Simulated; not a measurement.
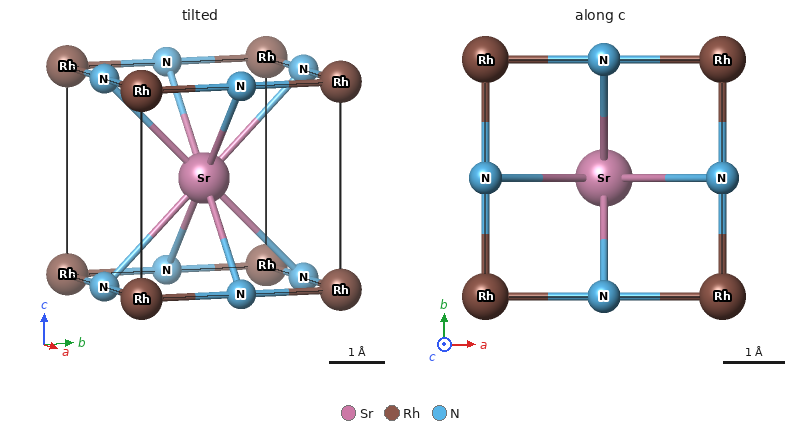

The image is a ball-and-stick drawing of a crystal, viewed slightly off an axis and along the c axis. The conventional unit cell is drawn as a box. Cell: a = 3.90 Å, b = 3.90 Å, c = 3.85 Å, α = 90.00°, β = 90.00°, γ = 90.00°.

The initial geometry was a structure type filled with these elements by a generator (whether the compound takes this form wasn't checked). Earlier steps of the study may have refined or changed the cell and positions. It went into a calculation with the program.

### Explain the picture.

Its composition is SrRhN$_{2}$. The atoms follow space group P4/mmm (No. 123); the Bravais lattice is primitive tetragonal. Counting shared atoms by their share gives 1 Sr, 1 Rh, 2 N, or 4 atoms. The Sr atoms are each bonded to eight N in a distorted cubic arrangement at about 2.7 Å. Rh is linked to four N in a square planar arrangement at about 1.9 Å. The N atoms are each bonded to four Sr and two Rh in a distorted octahedral arrangement (about 2.7 Å to Sr, 1.9 Å to Rh). With all bonds counted the structure is a three-dimensional framework. Leaving out the bonds to Sr, what remains is RhN2 layers parallel to (001).

Electronic-structure method: unnamed code, DFT PBE, scalar-relativistic, plane waves, PAW. Parameters: a kinetic-energy cutoff of 420 eV, k-grid 12×12×12, Gaussian smearing of 0.1 eV, no spin polarisation.

### Does it come out as a metal, or with a gap?

A metal: bands cross the Fermi level.

### Predict the Bader charges.

Sr +1.48 e; Rh +0.77 e; N -1.13 e.

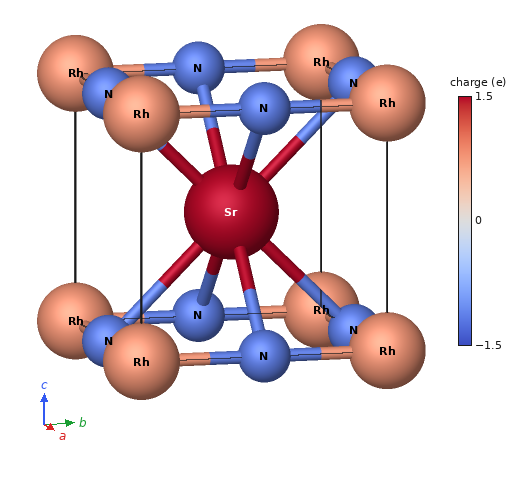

The atoms coloured by those charges. The run's cell of 4 atoms is drawn.

### Has the structure come to rest?

Yes. All forces vanish to within 0.01 eV/Å. The pressure is 0.0 GPa, close to zero.

The PBE single point behind this (4 atoms in its input) took 58 s on one thread of Intel Xeon Platinum 8488C (Sapphire Rapids), with a peak memory of 0.62 GiB. The command was `dft run input.yaml --threads 1 --pin off --max-ram 2048MiB --backend cpu --events-out ev --progress --plain --runs-dir out`. The host was shared with other jobs. The program was a development build.
